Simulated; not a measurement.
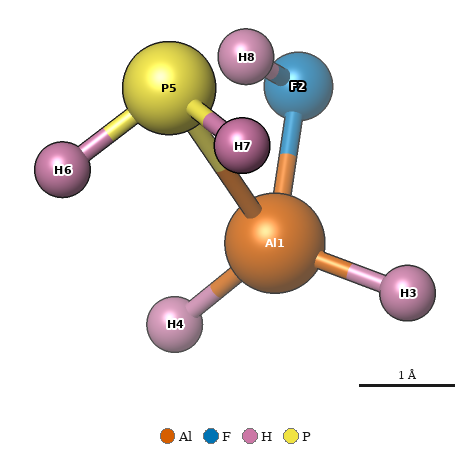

Figure 1. The structure as given in the input (ball-and-stick view, seen at a tilt; atoms are numbered from 1 in the order of the input). Sticks mark near contacts.

**Run report: AlPH5F, molecular dynamics (part 1 of 3)**

System: AlPH5F.
Method: RKS B3LYP/6-31G*.

It belongs to a series of runs on one base structure; here: dynamics from the highest image of the converged band. Figures and captions count atoms from 1; the log counts them from 0 in places.

**The input**
```yaml
crystal:
  periodic: [false, false, false]
  atoms:
    - { symbol: Al, position_ang: [0.076547, -0.330265, 0.002375] }
    - { symbol: F, position_ang: [-0.121612, 0.064591, 1.826278] }
    - { symbol: H, position_ang: [1.488127, 0.187582, -0.491939] }
    - { symbol: H, position_ang: [-1.301704, -0.083178, -0.735701] }
    - { symbol: P, position_ang: [0.207704, -2.652739, 1.07749] }
    - { symbol: H, position_ang: [-0.765138, -3.066945, 0.138287] }
    - { symbol: H, position_ang: [1.387715, -2.858412, 0.325405] }
    - { symbol: H, position_ang: [-0.014141, -1.060236, 1.849404] }
basis:
  gaussian: { orbitals: "6-31G*" }
hamiltonian:
  xc: b3lyp
md:
  timestep: 0.5
  n_steps: 200
  ensemble: nve
  temperature: 100.0
  initial_velocities: maxwell_boltzmann
  seed: 5908
```

Machine: 1 thread of Arm Neoverse V2, 24 GiB of memory available, shared host.

Launched with:
```bash
dft run input.yaml --threads 1 --pin off --max-ram 2048MiB --backend cpu --events-out ev --progress --plain --runs-dir out
```

**What the program printed**
```
Engine: dft, aarch64-unknown-linux-gnu
Functional definition: B3LYP
  parameter a0 = 0.2
  parameter ax = 0.72
  parameter ac = 0.81
  exchange = (1 - a0 - ax)*slater_x + ax*b88_x + a0*exact_x
  correlation = (1 - ac)*vwn_rpa_c + ac*lyp_c
650 factors; integrals over basis functions are off by at most 5.5e-4 eV
mean field evaluation 1: about -18682.5814 eV, gradient 2.6e1 eV
mean field evaluation 2: about -18681.8763 eV, gradient 3.7e1 eV
mean field evaluation 4: about -18683.9173 eV, gradient 1.0e0 eV
mean field evaluation 8: about -18683.9278 eV, gradient 8.2e-3 eV
mean field -18683.92782552 eV, -686.6216831668 hartree, gradient 7.3e-5 eV, S^2 0.000000; 0 other end points of the search recorded, 0 dependent functions left out
the calculation of the forces begins
reference -18683.92808978 eV, -686.6216928780 hartree; 21, 21 occupied and 42, 42 virtual orbitals, 650 factors
md step     0: t =     0.00 fs  T =   100.0 K  F+E_penalty+E_count = -18683.92782552 eV  E_kin = 0.077556 eV  conserved = -18683.85026952 eV  (23 SCF iters)
these checks for a lower state are left out or cut short: starts, cluster_reference, orbital_swaps, neighbouring_geometries, increment
650 factors; integrals over basis functions are off by at most 5.5e-4 eV
mean field evaluation 16: about -18683.9273 eV, gradient 1.8e-1 eV
mean field -18683.92747210 eV, -686.6216701787 hartree, gradient 2.2e-5 eV, S^2 0.000000; 0 other end points of the search recorded, 0 dependent functions left out
the calculation of the forces begins
reference -18683.92773644 eV, -686.6216798930 hartree; 21, 21 occupied and 42, 42 virtual orbitals, 650 factors
md step     1: t =     0.50 fs  T =    99.5 K  F+E_penalty+E_count = -18683.92747210 eV  E_kin = 0.077206 eV  conserved = -18683.85026645 eV  (22 SCF iters)
[... from here on the SCF iterations and repeated set-up lines of each step are left out, up to the last step ...]
md step     2: t =     1.00 fs  T =    98.2 K  F+E_penalty+E_count = -18683.92642957 eV  E_kin = 0.076170 eV  conserved = -18683.85025946 eV  (22 SCF iters)
md step     3: t =     1.50 fs  T =    96.1 K  F+E_penalty+E_count = -18683.92480873 eV  E_kin = 0.074560 eV  conserved = -18683.85024901 eV  (22 SCF iters)
md step     4: t =     2.00 fs  T =    93.5 K  F+E_penalty+E_count = -18683.92277526 eV  E_kin = 0.072538 eV  conserved = -18683.85023699 eV  (21 SCF iters)
md step     5: t =     2.50 fs  T =    90.6 K  F+E_penalty+E_count = -18683.92052051 eV  E_kin = 0.070295 eV  conserved = -18683.85022523 eV  (22 SCF iters)
md step     6: t =     3.00 fs  T =    87.7 K  F+E_penalty+E_count = -18683.91823153 eV  E_kin = 0.068016 eV  conserved = -18683.85021526 eV  (21 SCF iters)
md step     7: t =     3.50 fs  T =    84.9 K  F+E_penalty+E_count = -18683.91606487 eV  E_kin = 0.065856 eV  conserved = -18683.85020863 eV  (22 SCF iters)
md step     8: t =     4.00 fs  T =    82.4 K  F+E_penalty+E_count = -18683.91412574 eV  E_kin = 0.063920 eV  conserved = -18683.85020550 eV  (22 SCF iters)
md step     9: t =     4.50 fs  T =    80.3 K  F+E_penalty+E_count = -18683.91246003 eV  E_kin = 0.062254 eV  conserved = -18683.85020639 eV  (22 SCF iters)
md step    10: t =     5.00 fs  T =    78.5 K  F+E_penalty+E_count = -18683.91105360 eV  E_kin = 0.060843 eV  conserved = -18683.85021030 eV  (21 SCF iters)
md step    11: t =     5.50 fs  T =    76.9 K  F+E_penalty+E_count = -18683.90984503 eV  E_kin = 0.059629 eV  conserved = -18683.85021594 eV  (22 SCF iters)
md step    12: t =     6.00 fs  T =    75.5 K  F+E_penalty+E_count = -18683.90874547 eV  E_kin = 0.058524 eV  conserved = -18683.85022182 eV  (23 SCF iters)
md step    13: t =     6.50 fs  T =    74.1 K  F+E_penalty+E_count = -18683.90766333 eV  E_kin = 0.057437 eV  conserved = -18683.85022644 eV  (23 SCF iters)
md step    14: t =     7.00 fs  T =    72.6 K  F+E_penalty+E_count = -18683.90652936 eV  E_kin = 0.056301 eV  conserved = -18683.85022871 eV  (23 SCF iters)
md step    15: t =     7.50 fs  T =    71.0 K  F+E_penalty+E_count = -18683.90531573 eV  E_kin = 0.055088 eV  conserved = -18683.85022749 eV  (23 SCF iters)
md step    16: t =     8.00 fs  T =    69.4 K  F+E_penalty+E_count = -18683.90404733 eV  E_kin = 0.053824 eV  conserved = -18683.85022293 eV  (22 SCF iters)
md step    17: t =     8.50 fs  T =    67.8 K  F+E_penalty+E_count = -18683.90279904 eV  E_kin = 0.052583 eV  conserved = -18683.85021642 eV  (23 SCF iters)
md step    18: t =     9.00 fs  T =    66.4 K  F+E_penalty+E_count = -18683.90167935 eV  E_kin = 0.051470 eV  conserved = -18683.85020946 eV  (22 SCF iters)
md step    19: t =     9.50 fs  T =    65.2 K  F+E_penalty+E_count = -18683.90080574 eV  E_kin = 0.050602 eV  conserved = -18683.85020392 eV  (23 SCF iters)
md step    20: t =    10.00 fs  T =    64.6 K  F+E_penalty+E_count = -18683.90027552 eV  E_kin = 0.050074 eV  conserved = -18683.85020105 eV  (24 SCF iters)
md step    21: t =    10.50 fs  T =    64.4 K  F+E_penalty+E_count = -18683.90014288 eV  E_kin = 0.049941 eV  conserved = -18683.85020209 eV  (23 SCF iters)
md step    22: t =    11.00 fs  T =    64.7 K  F+E_penalty+E_count = -18683.90040489 eV  E_kin = 0.050198 eV  conserved = -18683.85020655 eV  (23 SCF iters)
md step    23: t =    11.50 fs  T =    65.5 K  F+E_penalty+E_count = -18683.90100578 eV  E_kin = 0.050793 eV  conserved = -18683.85021317 eV  (23 SCF iters)
md step    24: t =    12.00 fs  T =    66.6 K  F+E_penalty+E_count = -18683.90185530 eV  E_kin = 0.051635 eV  conserved = -18683.85022022 eV  (22 SCF iters)
md step    25: t =    12.50 fs  T =    67.9 K  F+E_penalty+E_count = -18683.90285629 eV  E_kin = 0.052631 eV  conserved = -18683.85022567 eV  (23 SCF iters)
md step    26: t =    13.00 fs  T =    69.2 K  F+E_penalty+E_count = -18683.90393406 eV  E_kin = 0.053706 eV  conserved = -18683.85022782 eV  (22 SCF iters)
md step    27: t =    13.50 fs  T =    70.7 K  F+E_penalty+E_count = -18683.90505845 eV  E_kin = 0.054832 eV  conserved = -18683.85022651 eV  (23 SCF iters)
md step    28: t =    14.00 fs  T =    72.2 K  F+E_penalty+E_count = -18683.90625000 eV  E_kin = 0.056027 eV  conserved = -18683.85022271 eV  (22 SCF iters)
md step    29: t =    14.50 fs  T =    73.9 K  F+E_penalty+E_count = -18683.90756971 eV  E_kin = 0.057352 eV  conserved = -18683.85021777 eV  (23 SCF iters)
md step    30: t =    15.00 fs  T =    75.9 K  F+E_penalty+E_count = -18683.90909642 eV  E_kin = 0.058883 eV  conserved = -18683.85021340 eV  (22 SCF iters)
md step    31: t =    15.50 fs  T =    78.2 K  F+E_penalty+E_count = -18683.91089835 eV  E_kin = 0.060687 eV  conserved = -18683.85021134 eV  (22 SCF iters)
md step    32: t =    16.00 fs  T =    81.0 K  F+E_penalty+E_count = -18683.91300747 eV  E_kin = 0.062795 eV  conserved = -18683.85021233 eV  (22 SCF iters)
md step    33: t =    16.50 fs  T =    84.1 K  F+E_penalty+E_count = -18683.91540673 eV  E_kin = 0.065190 eV  conserved = -18683.85021663 eV  (21 SCF iters)
md step    34: t =    17.00 fs  T =    87.4 K  F+E_penalty+E_count = -18683.91803072 eV  E_kin = 0.067808 eV  conserved = -18683.85022302 eV  (23 SCF iters)
md step    35: t =    17.50 fs  T =    91.0 K  F+E_penalty+E_count = -18683.92078217 eV  E_kin = 0.070552 eV  conserved = -18683.85022973 eV  (23 SCF iters)
md step    36: t =    18.00 fs  T =    94.5 K  F+E_penalty+E_count = -18683.92355704 eV  E_kin = 0.073322 eV  conserved = -18683.85023545 eV  (23 SCF iters)
md step    37: t =    18.50 fs  T =    98.0 K  F+E_penalty+E_count = -18683.92626997 eV  E_kin = 0.076031 eV  conserved = -18683.85023874 eV  (23 SCF iters)
md step    38: t =    19.00 fs  T =   101.4 K  F+E_penalty+E_count = -18683.92887611 eV  E_kin = 0.078638 eV  conserved = -18683.85023845 eV  (23 SCF iters)
md step    39: t =    19.50 fs  T =   104.6 K  F+E_penalty+E_count = -18683.93138489 eV  E_kin = 0.081150 eV  conserved = -18683.85023459 eV  (23 SCF iters)
md step    40: t =    20.00 fs  T =   107.8 K  F+E_penalty+E_count = -18683.93386170 eV  E_kin = 0.083634 eV  conserved = -18683.85022764 eV  (23 SCF iters)
md step    41: t =    20.50 fs  T =   111.1 K  F+E_penalty+E_count = -18683.93641960 eV  E_kin = 0.086201 eV  conserved = -18683.85021861 eV  (23 SCF iters)
md step    42: t =    21.00 fs  T =   114.7 K  F+E_penalty+E_count = -18683.93920209 eV  E_kin = 0.088992 eV  conserved = -18683.85020965 eV  (24 SCF iters)
md step    43: t =    21.50 fs  T =   118.8 K  F+E_penalty+E_count = -18683.94235527 eV  E_kin = 0.092153 eV  conserved = -18683.85020199 eV  (22 SCF iters)
md step    44: t =    22.00 fs  T =   123.5 K  F+E_penalty+E_count = -18683.94599986 eV  E_kin = 0.095802 eV  conserved = -18683.85019791 eV  (22 SCF iters)
md step    45: t =    22.50 fs  T =   128.9 K  F+E_penalty+E_count = -18683.95020104 eV  E_kin = 0.100002 eV  conserved = -18683.85019911 eV  (22 SCF iters)
md step    46: t =    23.00 fs  T =   135.1 K  F+E_penalty+E_count = -18683.95494718 eV  E_kin = 0.104742 eV  conserved = -18683.85020513 eV  (22 SCF iters)
md step    47: t =    23.50 fs  T =   141.7 K  F+E_penalty+E_count = -18683.96014934 eV  E_kin = 0.109934 eV  conserved = -18683.85021517 eV  (23 SCF iters)
md step    48: t =    24.00 fs  T =   148.8 K  F+E_penalty+E_count = -18683.96565976 eV  E_kin = 0.115433 eV  conserved = -18683.85022670 eV  (22 SCF iters)
md step    49: t =    24.50 fs  T =   156.1 K  F+E_penalty+E_count = -18683.97131292 eV  E_kin = 0.121077 eV  conserved = -18683.85023641 eV  (23 SCF iters)
md step    50: t =    25.00 fs  T =   163.4 K  F+E_penalty+E_count = -18683.97697517 eV  E_kin = 0.126733 eV  conserved = -18683.85024170 eV  (23 SCF iters)
md step    51: t =    25.50 fs  T =   170.6 K  F+E_penalty+E_count = -18683.98258249 eV  E_kin = 0.132341 eV  conserved = -18683.85024170 eV  (23 SCF iters)
md step    52: t =    26.00 fs  T =   177.8 K  F+E_penalty+E_count = -18683.98814848 eV  E_kin = 0.137909 eV  conserved = -18683.85023915 eV  (22 SCF iters)
md step    53: t =    26.50 fs  T =   185.0 K  F+E_penalty+E_count = -18683.99373035 eV  E_kin = 0.143493 eV  conserved = -18683.85023747 eV  (23 SCF iters)
md step    54: t =    27.00 fs  T =   192.3 K  F+E_penalty+E_count = -18683.99937260 eV  E_kin = 0.149133 eV  conserved = -18683.85023965 eV  (23 SCF iters)
md step    55: t =    27.50 fs  T =   199.6 K  F+E_penalty+E_count = -18684.00505628 eV  E_kin = 0.154809 eV  conserved = -18683.85024747 eV  (23 SCF iters)
md step    56: t =    28.00 fs  T =   206.8 K  F+E_penalty+E_count = -18684.01068143 eV  E_kin = 0.160423 eV  conserved = -18683.85025837 eV  (23 SCF iters)
md step    57: t =    28.50 fs  T =   213.8 K  F+E_penalty+E_count = -18684.01610192 eV  E_kin = 0.165834 eV  conserved = -18683.85026800 eV  (22 SCF iters)
md step    58: t =    29.00 fs  T =   220.4 K  F+E_penalty+E_count = -18684.02119106 eV  E_kin = 0.170919 eV  conserved = -18683.85027171 eV  (22 SCF iters)
md step    59: t =    29.50 fs  T =   226.5 K  F+E_penalty+E_count = -18684.02590823 eV  E_kin = 0.175640 eV  conserved = -18683.85026793 eV  (23 SCF iters)
md step    60: t =    30.00 fs  T =   232.2 K  F+E_penalty+E_count = -18684.03032887 eV  E_kin = 0.180071 eV  conserved = -18683.85025752 eV  (23 SCF iters)
md step    61: t =    30.50 fs  T =   237.7 K  F+E_penalty+E_count = -18684.03462872 eV  E_kin = 0.184385 eV  conserved = -18683.85024421 eV  (22 SCF iters)
md step    62: t =    31.00 fs  T =   243.4 K  F+E_penalty+E_count = -18684.03902566 eV  E_kin = 0.188793 eV  conserved = -18683.85023290 eV  (23 SCF iters)
md step    63: t =    31.50 fs  T =   249.5 K  F+E_penalty+E_count = -18684.04370312 eV  E_kin = 0.193475 eV  conserved = -18683.85022805 eV  (23 SCF iters)
md step    64: t =    32.00 fs  T =   256.0 K  F+E_penalty+E_count = -18684.04874002 eV  E_kin = 0.198508 eV  conserved = -18683.85023233 eV  (23 SCF iters)
md step    65: t =    32.50 fs  T =   262.8 K  F+E_penalty+E_count = -18684.05406798 eV  E_kin = 0.203822 eV  conserved = -18683.85024606 eV  (22 SCF iters)
md step    66: t =    33.00 fs  T =   269.7 K  F+E_penalty+E_count = -18684.05946649 eV  E_kin = 0.209199 eV  conserved = -18683.85026721 eV  (23 SCF iters)
md step    67: t =    33.50 fs  T =   276.3 K  F+E_penalty+E_count = -18684.06459733 eV  E_kin = 0.214306 eV  conserved = -18683.85029120 eV  (22 SCF iters)
md step    68: t =    34.00 fs  T =   282.1 K  F+E_penalty+E_count = -18684.06907365 eV  E_kin = 0.218761 eV  conserved = -18683.85031260 eV  (22 SCF iters)
md step    69: t =    34.50 fs  T =   286.5 K  F+E_penalty+E_count = -18684.07254782 eV  E_kin = 0.222222 eV  conserved = -18683.85032581 eV  (22 SCF iters)
md step    70: t =    35.00 fs  T =   289.4 K  F+E_penalty+E_count = -18684.07480091 eV  E_kin = 0.224474 eV  conserved = -18683.85032718 eV  (21 SCF iters)
md step    71: t =    35.50 fs  T =   290.7 K  F+E_penalty+E_count = -18684.07580681 eV  E_kin = 0.225492 eV  conserved = -18683.85031440 eV  (21 SCF iters)
md step    72: t =    36.00 fs  T =   290.7 K  F+E_penalty+E_count = -18684.07575576 eV  E_kin = 0.225465 eV  conserved = -18683.85029056 eV  (22 SCF iters)
md step    73: t =    36.50 fs  T =   289.8 K  F+E_penalty+E_count = -18684.07501275 eV  E_kin = 0.224751 eV  conserved = -18683.85026197 eV  (21 SCF iters)
md step    74: t =    37.00 fs  T =   288.5 K  F+E_penalty+E_count = -18684.07402073 eV  E_kin = 0.223784 eV  conserved = -18683.85023650 eV  (21 SCF iters)
md step    75: t =    37.50 fs  T =   287.5 K  F+E_penalty+E_count = -18684.07317334 eV  E_kin = 0.222952 eV  conserved = -18683.85022181 eV  (22 SCF iters)
md step    76: t =    38.00 fs  T =   286.9 K  F+E_penalty+E_count = -18684.07269758 eV  E_kin = 0.222475 eV  conserved = -18683.85022216 eV  (22 SCF iters)
md step    77: t =    38.50 fs  T =   286.7 K  F+E_penalty+E_count = -18684.07259118 eV  E_kin = 0.222355 eV  conserved = -18683.85023636 eV  (21 SCF iters)
md step    78: t =    39.00 fs  T =   286.7 K  F+E_penalty+E_count = -18684.07263907 eV  E_kin = 0.222380 eV  conserved = -18683.85025865 eV  (22 SCF iters)
md step    79: t =    39.50 fs  T =   286.5 K  F+E_penalty+E_count = -18684.07249974 eV  E_kin = 0.222218 eV  conserved = -18683.85028148 eV  (22 SCF iters)
md step    80: t =    40.00 fs  T =   285.6 K  F+E_penalty+E_count = -18684.07182428 eV  E_kin = 0.221527 eV  conserved = -18683.85029747 eV  (22 SCF iters)
md step    81: t =    40.50 fs  T =   283.7 K  F+E_penalty+E_count = -18684.07036670 eV  E_kin = 0.220064 eV  conserved = -18683.85030243 eV  (22 SCF iters)
md step    82: t =    41.00 fs  T =   280.8 K  F+E_penalty+E_count = -18684.06804941 eV  E_kin = 0.217753 eV  conserved = -18683.85029604 eV  (22 SCF iters)
md step    83: t =    41.50 fs  T =   276.8 K  F+E_penalty+E_count = -18684.06497264 eV  E_kin = 0.214691 eV  conserved = -18683.85028120 eV  (22 SCF iters)
md step    84: t =    42.00 fs  T =   272.2 K  F+E_penalty+E_count = -18684.06137473 eV  E_kin = 0.211113 eV  conserved = -18683.85026163 eV  (21 SCF iters)
md step    85: t =    42.50 fs  T =   267.3 K  F+E_penalty+E_count = -18684.05756648 eV  E_kin = 0.207324 eV  conserved = -18683.85024258 eV  (22 SCF iters)
md step    86: t =    43.00 fs  T =   262.6 K  F+E_penalty+E_count = -18684.05385352 eV  E_kin = 0.203626 eV  conserved = -18683.85022795 eV  (24 SCF iters)
md step    87: t =    43.50 fs  T =   258.2 K  F+E_penalty+E_count = -18684.05047031 eV  E_kin = 0.200250 eV  conserved = -18683.85022027 eV  (21 SCF iters)
md step    88: t =    44.00 fs  T =   254.4 K  F+E_penalty+E_count = -18684.04753489 eV  E_kin = 0.197314 eV  conserved = -18683.85022128 eV  (22 SCF iters)
md step    89: t =    44.50 fs  T =   251.2 K  F+E_penalty+E_count = -18684.04502786 eV  E_kin = 0.194797 eV  conserved = -18683.85023043 eV  (22 SCF iters)
md step    90: t =    45.00 fs  T =   248.3 K  F+E_penalty+E_count = -18684.04280101 eV  E_kin = 0.192556 eV  conserved = -18683.85024514 eV  (22 SCF iters)
md step    91: t =    45.50 fs  T =   245.4 K  F+E_penalty+E_count = -18684.04061313 eV  E_kin = 0.190351 eV  conserved = -18683.85026231 eV  (22 SCF iters)
md step    92: t =    46.00 fs  T =   242.3 K  F+E_penalty+E_count = -18684.03818372 eV  E_kin = 0.187906 eV  conserved = -18683.85027776 eV  (21 SCF iters)
md step    93: t =    46.50 fs  T =   238.5 K  F+E_penalty+E_count = -18684.03525901 eV  E_kin = 0.184971 eV  conserved = -18683.85028800 eV  (21 SCF iters)
md step    94: t =    47.00 fs  T =   233.9 K  F+E_penalty+E_count = -18684.03167133 eV  E_kin = 0.181382 eV  conserved = -18683.85028937 eV  (23 SCF iters)
md step    95: t =    47.50 fs  T =   228.4 K  F+E_penalty+E_count = -18684.02738462 eV  E_kin = 0.177102 eV  conserved = -18683.85028231 eV  (23 SCF iters)
md step    96: t =    48.00 fs  T =   222.1 K  F+E_penalty+E_count = -18684.02250015 eV  E_kin = 0.172232 eV  conserved = -18683.85026810 eV  (23 SCF iters)
md step    97: t =    48.50 fs  T =   215.3 K  F+E_penalty+E_count = -18684.01723043 eV  E_kin = 0.166980 eV  conserved = -18683.85025072 eV  (23 SCF iters)
md step    98: t =    49.00 fs  T =   208.4 K  F+E_penalty+E_count = -18684.01183825 eV  E_kin = 0.161604 eV  conserved = -18683.85023437 eV  (23 SCF iters)
md step    99: t =    49.50 fs  T =   201.6 K  F+E_penalty+E_count = -18684.00656579 eV  E_kin = 0.156342 eV  conserved = -18683.85022391 eV  (23 SCF iters)
md step   100: t =    50.00 fs  T =   195.1 K  F+E_penalty+E_count = -18684.00156924 eV  E_kin = 0.151348 eV  conserved = -18683.85022136 eV  (23 SCF iters)
md step   101: t =    50.50 fs  T =   189.1 K  F+E_penalty+E_count = -18683.99688559 eV  E_kin = 0.146659 eV  conserved = -18683.85022626 eV  (21 SCF iters)
md step   102: t =    51.00 fs  T =   183.4 K  F+E_penalty+E_count = -18683.99243572 eV  E_kin = 0.142199 eV  conserved = -18683.85023645 eV  (21 SCF iters)
md step   103: t =    51.50 fs  T =   177.7 K  F+E_penalty+E_count = -18683.98805837 eV  E_kin = 0.137810 eV  conserved = -18683.85024854 eV  (22 SCF iters)
md step   104: t =    52.00 fs  T =   171.9 K  F+E_penalty+E_count = -18683.98356242 eV  E_kin = 0.133303 eV  conserved = -18683.85025910 eV  (21 SCF iters)
md step   105: t =    52.50 fs  T =   165.7 K  F+E_penalty+E_count = -18683.97878043 eV  E_kin = 0.128515 eV  conserved = -18683.85026509 eV  (22 SCF iters)
md step   106: t =    53.00 fs  T =   159.0 K  F+E_penalty+E_count = -18683.97361297 eV  E_kin = 0.123347 eV  conserved = -18683.85026565 eV  (21 SCF iters)
```

Time and hardware: the B3LYP/6-31G* dynamics run behind this (8 atoms in its input) took 7.1 min on one thread of Arm Neoverse V2. The machine was shared, so the time is rough. The program was a development build.
